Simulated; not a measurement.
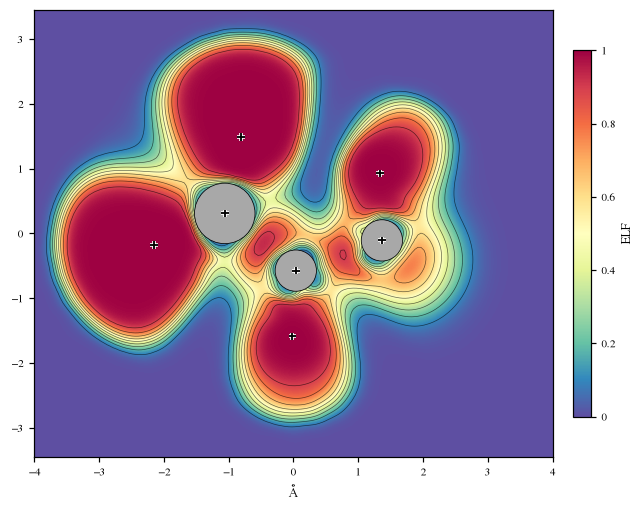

The electron localisation function on a plane through atoms (crosses mark nuclei in the plane; grey discs cover the cores).

The calculation used an electronic-structure code, isolated molecule in a Gaussian basis; Kohn-Sham density functional theory, functional PBE0.

Candidates:
A. CH3Al2F (SMILES [F][AlH][CH2][Al])
B. CHGe (SMILES [CH]#[Ge+]) (charge +1, triplet)
C. BH6N2 (SMILES BN[NH3+]) (charge +1)

Which system is this?

Answer. Candidate C: BH6N2 on the plane of atoms N2, B1 and H4, which holds B, N and H. B–N (1.41 Å): the ELF peaks at about 0.95 between the atoms, as expected for a polar covalent bond. N–N (1.41 Å): the ELF peaks at about 0.90 between the atoms (localised, covalent bonding).

Cost: 3 timed runs behind this (inputs of 3 to 9 atoms) took 3.9 to 9.6 s of wall time each, on one thread of Arm Neoverse V1 or Arm Neoverse V2. The hosts were shared, so the times are rough. The program was a development build.
